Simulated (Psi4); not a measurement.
## SnH4: property calculation

The run: property calculation of SnH4. Method and program: wB97X-D/def2-TZVPD, RKS, core potentials def2 (Psi4 1.11).

The geometry comes from this level: PBE0-D4/def2-TZVP.

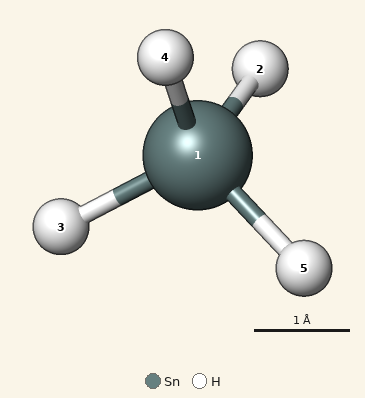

*The input geometry (ball-and-stick view, seen at a tilt; atoms are numbered from 1 in the order of the input). Sticks mark near contacts.*

### Input (job.dat)
```
memory 1.6 GB

molecule {
  0 1
  Sn     0.00005669     0.00001890     0.00007559
  H      1.55698315    -1.61284345     2.31102167
  H     -2.95479467     0.76235331     1.02638585
  H     -0.22073891    -1.84174598    -2.63142473
  H      1.61849373     2.69217943    -0.70607727
  units au
  symmetry c1
}

set globals {
  basis                def2-TZVPD
  puream               true
  scf_type             pk
  dft_radial_points    50
  dft_spherical_points 194
}

e, wfn = energy('wb97x-d', return_wfn=True)
oeprop(wfn, 'DIPOLE', 'QUADRUPOLE', 'MULLIKEN_CHARGES', 'LOWDIN_CHARGES', title='WB97X-D')
```

Hardware: 1 thread of Intel Xeon @ 2.50GHz (Skylake/Cascade Lake), 12 GiB of memory available, shared host.

Command:
```bash
psi4 -i job.dat -o job.out -n 1
```

### Output
```
Psi4 1.11 release

   => Loading Basis Set <=

    Name: DEF2-TZVPD
    Role: ORBITAL
    Keyword: BASIS

    !!!  WARNING: ECP capability is in beta. Please check occupations closely.  !!!

   => WB97X-D: Empirical Dispersion <=

    Chai and Head-Gordon Dispersion Correction

        s6 =       1.000000

         ---------------------------------------------------------
                                   SCF
                              RKS Reference
                        1 Threads,   1525 MiB Core
         ---------------------------------------------------------

  ==> Geometry <==

    Molecular point group: c1
    Full point group: C1

    Geometry (in Bohr), charge = 0, multiplicity = 1:

       Center              X                  Y                   Z               Mass
    ------------   -----------------  -----------------  -----------------  -----------------
         SN           0.000002305092     0.000001075780     0.000003227096   119.902201630000
         H            1.556928765092    -1.612861274220     2.310949307096     1.007825032230
         H           -2.954849054908     0.762335485780     1.026313487096     1.007825032230
         H           -0.220793294908    -1.841763804220    -2.631497092904     1.007825032230
         H            1.618439345092     2.692161605780    -0.706149632904     1.007825032230

  Running in c1 symmetry.

  Rotational constants: A =      2.16125  B =      2.16104  C =      2.16051 [cm^-1]
  Rotational constants: A =  64792.60170  B =  64786.46283  C =  64770.59465 [MHz]
  Nuclear repulsion =   28.473969962432189

  Charge       = 0
  Multiplicity = 1
  Electrons    = 26
  Nalpha       = 13
  Nbeta        = 13

  ==> Algorithm <==

  SCF Algorithm Type is PK.
  DIIS enabled.
  MOM disabled.
  Fractional occupation disabled.
  Guess Type is SAD.
  Energy threshold   = 1.00e-06
  Density threshold  = 1.00e-06
  Integral threshold = 1.00e-12

  ==> Primary Basis <==

  Basis Set: DEF2-TZVPD
    Blend: DEF2-TZVPD
    Number of shells: 38
    Number of basis functions: 92
    Number of Cartesian functions: 102
    Spherical Harmonics?: true
    Max angular momentum: 3

  Core potential: DEF2-TZVPD
    Number of shells: 4
    Number of ECP primitives: 18
    Number of ECP core electrons: 28
    Max angular momentum: 3

  ==> DFT Potential <==

   => LibXC <=

    Version 7.1.2

   => Composite Functional: WB97X-D <=

    wB97X-D Hyb-GGA Exchange-Correlation Functional

    Deriv               =              1
    GGA                 =           TRUE
    Meta                =          FALSE

    Exchange Hybrid     =           TRUE
    MP2 Hybrid          =          FALSE

   => Exchange-Correlation Functionals <=

    1.0000   wB97X-D range-separated functional

   => Exact (HF) Exchange <=

    0.7780            HF,LR [omega = 0.2000]
    0.2220               HF

   => LibXC Density Thresholds  <==

    XC_HYB_GGA_XC_WB97X_D:  1.00E-14

   => Molecular Quadrature <=

    Radial Scheme          =       TREUTLER
    Pruning Scheme         =           NONE
    Nuclear Scheme         =       TREUTLER

    Blocking Scheme        =         OCTREE
    BS radius alpha        =              1
    Pruning alpha          =              1
    Radial Points          =             50
    Spherical Points       =            194
    Total Points           =          47725
    Total Blocks           =            439
    Max Points             =            256
    Max Functions          =             92
    Weights Tolerance      =       1.00E-15

  ==> Integral Setup <==

  Using in-core PK algorithm.
   Calculation information:
      Number of atoms:                   5
      Number of AO shells:              38
      Number of primitives:             59
      Number of atomic orbitals:       102
      Number of basis functions:        92

      Integral cutoff                 1.00e-12
      Number of threads:                 1

  Performing in-core PK
  Using 27458343 doubles for integral storage.
  We computed 274755 shell quartets total.
  Whereas there are 274911 unique shell quartets.

  Computing range-separated integrals for PK
  We computed 274755 wK shell quartets total.
  Whereas there are 274911 wK unique shell quartets.

  ==> DiskJK: Disk-Based J/K Matrices <==

    J tasked:                  Yes
    K tasked:                  Yes
    wK tasked:                 Yes
    Omega:               2.000E-01
    Memory [MiB]:             1023
    Schwarz Cutoff:          1E-12

  Cached 100.0% of DFT collocation blocks in 0.118 [GiB].

  Minimum eigenvalue in the overlap matrix is 4.5009343855E-04.
  Reciprocal condition number of the overlap matrix is 6.9867589665E-05.
    Using symmetric orthogonalization.

  ==> Pre-Iterations <==

  SCF Guess: Superposition of Atomic Densities via on-the-fly atomic UHF (no occupation information).

   -------------------------
    Irrep   Nso     Nmo
   -------------------------
     A         92      92
   -------------------------
    Total      92      92
   -------------------------

  ==> Iterations <==

                        Total Energy        Delta E     RMS |[F,P]|

   @RKS iter SAD:  -215.28494055727953   -2.15285e+02   0.00000e+00
   @RKS iter   1:  -216.63029746268998   -1.34536e+00   6.06609e-03 ADIIS/DIIS
   @RKS iter   2:  -216.70498781316604   -7.46904e-02   5.17271e-03 ADIIS/DIIS
   @RKS iter   3:  -216.76443344726502   -5.94456e-02   1.67822e-04 ADIIS/DIIS
   @RKS iter   4:  -216.76455901429162   -1.25567e-04   3.70056e-05 DIIS
   @RKS iter   5:  -216.76456776262197   -8.74833e-06   5.91729e-06 DIIS
   @RKS iter   6:  -216.76456828019337   -5.17571e-07   1.34974e-06 DIIS
   @RKS iter   7:  -216.76456831804424   -3.78509e-08   6.40449e-07 DIIS
  Energy and wave function converged.

  ==> Post-Iterations <==

   Electrons on quadrature grid:
      Ntotal   =   26.0000008598 ; deviation = 8.598e-07

    Orbital Energies [Eh]
    ---------------------

    Doubly Occupied:

       1A     -5.207677     2A     -3.540932     3A     -3.540923
       4A     -3.540886     5A     -1.112194     6A     -1.112109
       7A     -1.112027     8A     -1.107267     9A     -1.107254
      10A     -0.616758    11A     -0.406656    12A     -0.406546
      13A     -0.406492

    Virtual:

      14A     -0.056771    15A      0.047339    16A      0.074919
      17A      0.075155    18A      0.075457    19A      0.107569
      20A      0.110432    21A      0.121029    22A      0.125502
      23A      0.132905    24A      0.137904    25A      0.173346
      26A      0.188807    27A      0.199951    28A      0.202874
      29A      0.252048    30A      0.269066    31A      0.282083
      32A      0.286919    33A      0.299175    34A      0.332828
      35A      0.363744    36A      0.374359    37A      0.377402
      38A      0.384014    39A      0.392914    40A      0.422250
      41A      0.429302    42A      0.498312    43A      0.538178
      44A      0.572502    45A      0.582762    46A      0.584640
      47A      0.610926    48A      0.828070    49A      0.846846
      50A      0.849900    51A      0.852191    52A      0.972161
      53A      0.975169    54A      1.013451    55A      1.049576
      56A      1.070265    57A      1.082977    58A      1.217889
      59A      1.264724    60A      1.270314    61A      1.329137
      62A      1.335672    63A      1.410274    64A      1.774758
      65A      1.776132    66A      1.778216    67A      1.808543
      68A      1.810081    69A      1.889883    70A      1.890146
      71A      1.890705    72A      2.167459    73A      2.373324
      74A      2.375406    75A      2.377196    76A      2.398384
      77A      2.496754    78A      2.496861    79A      2.496992
      80A      2.507202    81A      2.510006    82A      2.522337
      83A      2.949490    84A      2.950584    85A      2.951665
      86A      2.983545    87A      3.652600    88A     36.574468
      89A     37.490911    90A     37.491728    91A     37.492957
      92A    114.541767

    Final Occupation by Irrep:
              A
    DOCC [    13 ]
    NA   [    13 ]
    NB   [    13 ]

  @RKS Final Energy:  -216.76456831804424

   => Energetics <=

    Nuclear Repulsion Energy =             28.4739699624321894
    One-Electron Energy =                -435.2978612041671909
    Two-Electron Energy =                 203.3583134576713860
    DFT Exchange-Correlation Energy =     -13.2982772646305438
    Empirical Dispersion Energy =          -0.0007132693500961
    VV10 Nonlocal Energy =                  0.0000000000000000
    Total Energy =                       -216.7645683180442404

Computation Completed

Properties will be evaluated at   0.000000,   0.000000,   0.000000 [a0]

Properties computed using the SCF density matrix

 Multipole Moments:

 ------------------------------------------------------------------------------------
     Multipole            Electronic (a.u.)      Nuclear  (a.u.)        Total (a.u.)
 ------------------------------------------------------------------------------------

 L = 1.  Multiply by 2.5417464519 to convert [e a0] to [Debye]
 Dipole X            :          0.0009803           -0.0002235            0.0007568
 Dipole Y            :          0.0002782           -0.0001043            0.0001739
 Dipole Z            :          0.0002849           -0.0003129           -0.0000280
 Magnitude           :                                                    0.0007770

 ------------------------------------------------------------------------------------

	total time  =          9 seconds =       0.15 minutes

Properties will be evaluated at   0.000000,   0.000000,   0.000000 [a0]

Properties computed using the WB97X-D density matrix

 Multipole Moments:

 ------------------------------------------------------------------------------------
     Multipole            Electronic (a.u.)      Nuclear  (a.u.)        Total (a.u.)
 ------------------------------------------------------------------------------------

 L = 1.  Multiply by 2.5417464519 to convert [e a0] to [Debye]
 Dipole X            :          0.0009803           -0.0002235            0.0007568
 Dipole Y            :          0.0002782           -0.0001043            0.0001739
 Dipole Z            :          0.0002849           -0.0003129           -0.0000280
 Magnitude           :                                                    0.0007770

 L = 2.  Multiply by 1.3450342976 to convert [e a0^2] to [Debye ang]
 Quadrupole XX       :        -35.1799464           13.8232557          -21.3566907
 Quadrupole XY       :          0.0000944            0.0000530            0.0001474
 Quadrupole XZ       :         -0.0030887            0.0035386            0.0004498
 Quadrupole YY       :        -35.1764389           13.8223049          -21.3541339
 Quadrupole YZ       :         -0.0009608            0.0006817           -0.0002790
 Quadrupole ZZ       :        -35.1744579           13.8172303          -21.3572276
 Traceless XX        :         -0.0029987            0.0023254           -0.0006733
 Traceless YY        :          0.0005089            0.0013746            0.0018835
 Traceless ZZ        :          0.0024898           -0.0037000           -0.0012102

 ------------------------------------------------------------------------------------
  Mulliken Charges: (a.u.)
   Center  Symbol    Alpha    Beta     Spin     Total
       1    SN    10.80492 10.80492  0.00000  0.39017
       2     H     0.55675  0.55675  0.00000 -0.11351
       3     H     0.54390  0.54390  0.00000 -0.08779
       4     H     0.54321  0.54321  0.00000 -0.08641
       5     H     0.55123  0.55123  0.00000 -0.10246

   Total alpha = 13.00000, Total beta = 13.00000, Total charge = -0.00000

  Lowdin Charges: (a.u.)
   Center  Symbol    Alpha    Beta     Spin     Total
       1    SN    10.67719 10.67719  0.00000  0.64562
       2     H     0.58092  0.58092  0.00000 -0.16184
       3     H     0.58055  0.58055  0.00000 -0.16109
       4     H     0.58043  0.58043  0.00000 -0.16087
       5     H     0.58091  0.58091  0.00000 -0.16181

  Total alpha = 13.00000, Total beta = 13.00000, Total charge = -0.00000

    Psi4 run time: 0:00:08.49
```

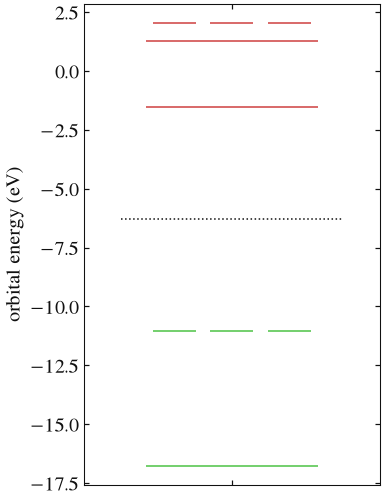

*Orbital energies near the frontier; the dotted line parts filled from empty levels, and levels within 0.02 eV of each other stand side by side.*

Highest filled −11.06 eV, lowest empty −1.54 eV, 9.52 eV apart.

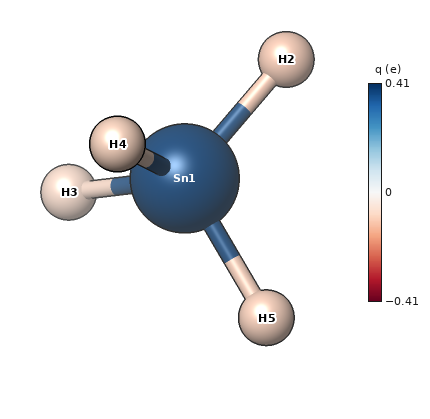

*Mulliken charges, as the colour of each atom (ball-and-stick view, seen at a tilt; atoms are numbered from 1 in the order of the input; Mulliken charges depend strongly on the basis).*

By element: Sn +0.39 and H −0.11 to −0.09 e.

### Summary

```csv
quantity,value
outcome,converged
total energy,−216.764568 hartree
dispersion energy,−0.000713 hartree
basis functions,92
HOMO,−11.06 eV
LUMO,−1.54 eV
dipole moment,0.00 D
wall time,10 s
peak memory,0.54 GiB
```
